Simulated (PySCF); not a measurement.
## NMR shielding calculation, with input and output: C₅H₇FN₂S

The run: NMR shielding calculation of C₅H₇FN₂S. Method and program: GIAO PBE0/pcSseg-1 NMR shielding, non-relativistic, gas phase (PySCF 2.14.0).

The geometry comes from this level: GFN2-xTB, MD frame at 250 fs, 300 K. It belongs to a series of runs on one base structure; here: MD frame at 250 fs, 300 K. Figures and captions count atoms from 1; the log counts them from 0 in places.

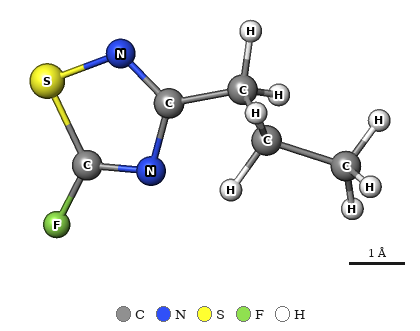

**Figure 1.** The structure (ball-and-stick view, seen at a tilt).

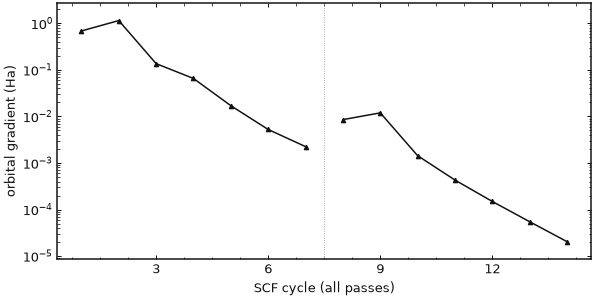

**Figure 2.** Convergence of the self-consistent field: orbital gradient against the SCF cycle. The dotted line marks the change from a coarse to the final integration grid. The first 7 cycles use a coarse grid, the final grid takes over at cycle 8, and the field converges after 14 cycles in all.

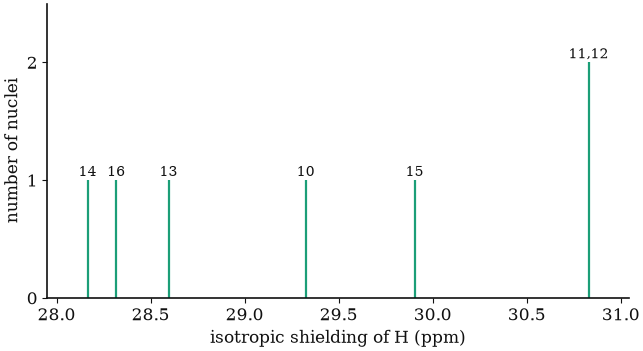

**Figure 3.** Isotropic shieldings of the hydrogen nuclei in this fixed geometry, labelled by atom number; shielding grows to the right, so chemical shift grows to the left. The least shielded is H14 (28.2 ppm), the most shielded H12 (30.9 ppm).

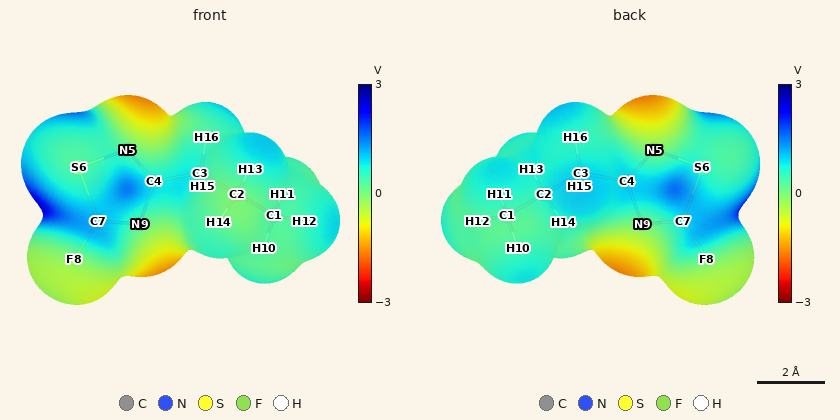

**Figure 4.** The electrostatic potential painted on the density surface at 0.004 e/bohr³, seen face on and from behind; red is negative and blue positive. Its dipole moment is 0.79 D.

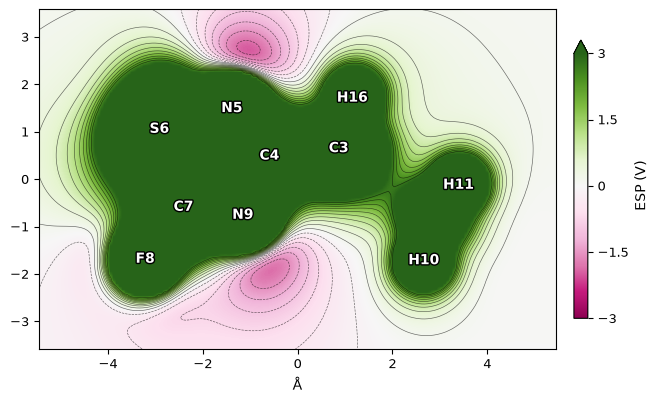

**Figure 5.** Electrostatic potential on the plane of atoms N5, C4 and N9. Atoms in the plane: C, N, S, F and H.

These pictures come from the run below.

## The input
```
{"job": {"kind": "nmr", "xc": "PBE0", "basis": "pcSseg-1", "pop": false}, "charge": 0, "multiplicity": 1}
C     -2.717400     0.513200     0.248000
C     -1.471300     0.289400     1.119200
C     -0.605800    -0.887600     0.592500
C      0.845000    -0.650500     0.587600
N      1.656700    -1.426400     1.188800
S      3.176800    -0.998600     0.962200
C      2.626700     0.312700    -0.009000
F      3.400500     1.228600    -0.649500
N      1.361100     0.421500    -0.083800
H     -2.478700     0.998200    -0.744500
H     -3.151200    -0.448800    -0.008700
H     -3.487600     1.085600     0.714500
H     -1.718100     0.137000     2.216800
H     -0.788900     1.175000     0.936800
H     -0.862300    -1.126300    -0.422400
H     -0.862500    -1.847600     1.087600
```

The first line tells a small driver script what to run in PySCF; the rest is the geometry in Å.

Launch command:
```bash
OMP_NUM_THREADS=1 python <driver script> task.json out
```

## Log
```
coarse grid: 14608 points
cycle   1  E = -801.4436575845  dE =  1.672e+00  |g| = 6.866e-01  |ddm| = 3.807e+00
cycle   2  E = -801.2776862640  dE =  1.660e-01  |g| = 1.149e+00  |ddm| = 1.311e+00
cycle   3  E = -801.5393706948  dE = -2.617e-01  |g| = 1.364e-01  |ddm| = 8.695e-01
cycle   4  E = -801.5429381657  dE = -3.567e-03  |g| = 6.544e-02  |ddm| = 1.666e-01
cycle   5  E = -801.5438401496  dE = -9.020e-04  |g| = 1.703e-02  |ddm| = 6.158e-02
cycle   6  E = -801.5438878251  dE = -4.768e-05  |g| = 5.243e-03  |ddm| = 1.454e-02
cycle   7  E = -801.5438926001  dE = -4.775e-06  |g| = 2.247e-03  |ddm| = 5.027e-03
final grid: 138984 points
cycle   8  E = -801.6037032787  dE = -4.134e-05  |g| = 8.549e-03  |ddm| = 3.225e-02
cycle   9  E = -801.6036884816  dE =  1.480e-05  |g| = 1.194e-02  |ddm| = 1.606e-02
cycle  10  E = -801.6037195334  dE = -3.105e-05  |g| = 1.434e-03  |ddm| = 9.968e-03
cycle  11  E = -801.6037199641  dE = -4.307e-07  |g| = 4.295e-04  |ddm| = 1.491e-03
cycle  12  E = -801.6037200037  dE = -3.957e-08  |g| = 1.488e-04  |ddm| = 4.989e-04
cycle  13  E = -801.6037200084  dE = -4.757e-09  |g| = 5.460e-05  |ddm| = 1.658e-04
cycle  14  E = -801.6037200090  dE = -5.589e-10  |g| = 2.037e-05  |ddm| = 4.926e-05
converged SCF energy = -801.6037200090

GIAO shielding tensors (ppm)
atom      isotropic    diamagn.    paramagn.     s11        s22        s33       span
  0 C      167.819     245.182     -77.364    151.474    163.793    188.189     36.715
  1 C      156.758     248.619     -91.861    147.673    154.945    167.655     19.982
  2 C      148.295     247.328     -99.033    126.045    141.456    177.385     51.340
  3 C       16.765     253.493    -236.728    -53.608     15.808     88.094    141.703
  4 N       -1.004     326.760    -327.764   -180.360     -4.659    182.006    362.366
  5 S      210.755    1056.635    -845.881     64.382    263.613    304.270    239.888
  6 C      -13.709     258.131    -271.840    -87.638     21.757     24.753    112.391
  7 F      236.650     470.699    -234.049     51.616    296.685    361.651    310.035
  8 N      -35.442     332.199    -367.641   -242.679    -60.965    197.318    439.997
  9 H       29.325      28.812       0.512     24.805     27.927     35.243     10.438
 10 H       30.806      28.795       2.010     26.375     29.535     36.507     10.132
 11 H       30.851      27.668       3.183     26.343     27.701     38.510     12.167
 12 H       28.595      28.964      -0.369     23.467     28.212     34.107     10.639
 13 H       28.165      30.512      -2.348     23.060     28.647     32.787      9.727
 14 H       29.904      32.850      -2.946     26.407     29.807     33.496      7.089
 15 H       28.317      30.160      -1.843     23.749     28.393     32.809      9.060
```

## Summary

- outcome: converged
- total energy: −801.603720 hartree
- HOMO: −7.99 eV
- LUMO: −1.07 eV
- dipole moment: 0.79 D
- isotropic shielding, C: −13.7 to 167.8 ppm
- isotropic shielding, N: −35.4 to −1.0 ppm
- isotropic shielding, S: 210.8 ppm
- isotropic shielding, F: 236.7 ppm
- isotropic shielding, H: 28.2 to 30.9 ppm
- hardware: 1 CPU thread, shared host
- wall time: 1.8 min
- peak memory: 0.85 GiB

Hardware: one thread of Intel Xeon at 2.5 GHz. The machine was shared with other jobs.
